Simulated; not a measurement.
**C$_{2}$H$_{3}$F$_{2}$Sn (charge +1): density, localisation and related maps**

Input file:

```
crystal:
  periodic: [false, false, false]
  atoms:
    - {symbol: C, position_ang: [-0.466830, -0.456785, -1.522541]}
    - {symbol: C, position_ang: [-1.705702, -0.518039, -1.960781]}
    - {symbol: F, position_ang: [-2.193015, 0.482600, -2.877085]}
    - {symbol: F, position_ang: [0.109780, 2.186216, -3.216942]}
    - {symbol: Sn, position_ang: [-1.633040, 2.357152, -4.022042]}
    - {symbol: H, position_ang: [0.239400, 0.323892, -1.814005]}
    - {symbol: H, position_ang: [-0.144582, -1.239053, -0.829304]}
    - {symbol: H, position_ang: [-2.527603, -1.210127, -1.778708]}
basis:
  gaussian:
    orbitals: def2-TZVPD
total_charge: 1
hamiltonian:
  xc: pbe0
output: {forces: true, orbitals: {seedname: orbitals}}
```

Run with:

```sh
dft run input.yaml --threads 1 --pin off --max-ram 2610MiB --events-out events.jsonl --progress --plain --runs-dir runs
```

Geometry: r2SCAN-D4/def2-SVP; core potentials replace the inner electrons of Sn.

Level of theory: isolated molecule in a Gaussian basis; Kohn-Sham density functional theory, functional PBE0.

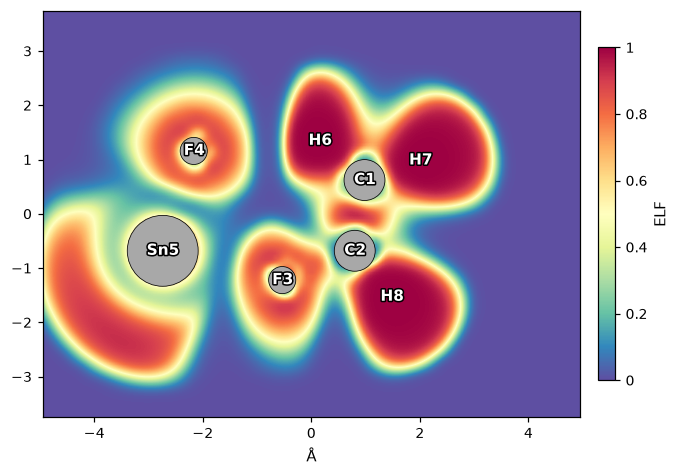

Figure 1. ELF on the molecular plane. Grey discs cover the atomic cores.

Q: Interpret the plot.

A: The plane passes through C, F, Sn and H nuclei.
C–C (1.32 Å): the ELF peaks at about 0.90 between the atoms (a multiple bond).
C–F (1.44 Å): the ELF peaks at about 0.85 between the atoms: a shared but strongly polarised pair.
Sn–F (1.93 Å): the ELF peaks at about 0.80 in the valence shell of F, 0.5 Å from its nucleus, and drops to about 0.15 between the two atoms.
C–H (1.09 Å): the ELF climbs to about 1 towards the hydrogen, as it does in any bond to H: a covalent bond by its length.
The ELF also peaks beside F3 and F4, away from the bonds: lone-pair regions.

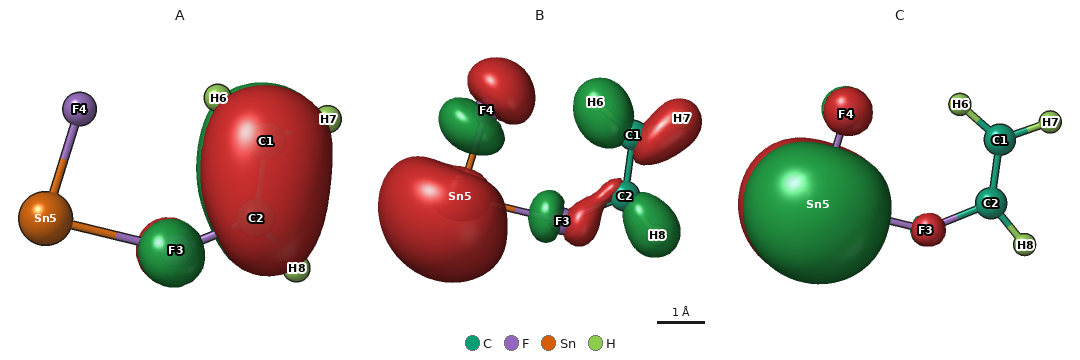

Figure 2. Three frontier orbitals at ±0.1 Å⁻³ᐟ² (green and red are the two phases), in no order.

Q: Order the three orbitals by energy and name them.

A: B is the HOMO−1 (−14.94 eV). Its weight (Hirshfeld) is mainly on Sn5 (about 50 %) and F4 (about 30 %); it is symmetric in the molecular plane (an in-plane orbital: σ, lone-pair or in-plane π type). A is the HOMO (−12.65 eV). By Hirshfeld shares it lies mainly on C2 (about 40 %), C1 (about 40 %) and F3 (about 10 %); it changes sign across the molecular plane (π type); π-bonding across C1–C2. C is the LUMO (−8.24 eV). Its weight (Hirshfeld) is mainly on Sn5 (about 90 %); it changes sign across the molecular plane (π type).

Q: What is the HOMO–LUMO gap?

A: 4.41 eV between the orbital energies.

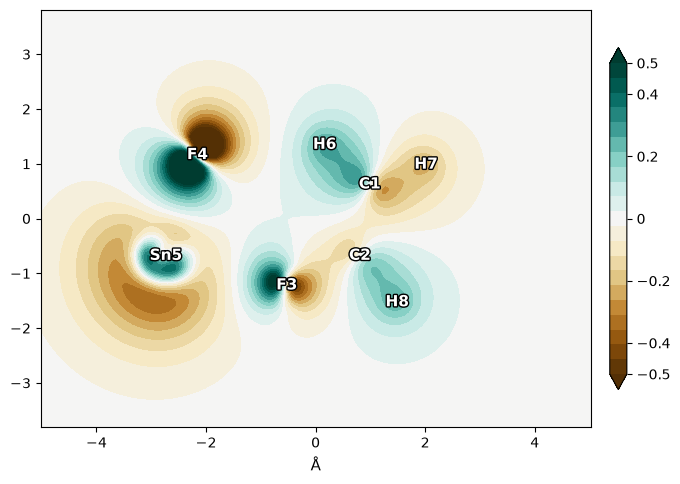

Figure 3. The HOMO−1 on the molecular plane (values in Å⁻³ᐟ²; the overall sign is arbitrary).

Q: Where does this orbital lie, and at what energy?

A: By Hirshfeld shares it lies mainly on Sn5 (about 50 %) and F4 (about 30 %); it is symmetric in the molecular plane (an in-plane orbital: σ, lone-pair or in-plane π type). Its energy is −14.94 eV.

The run behind this (8 atoms in its input) took 25 s of wall time on one thread of Intel Xeon at 2.5 GHz (Skylake/Cascade Lake). The host was shared, and the program was a development build.
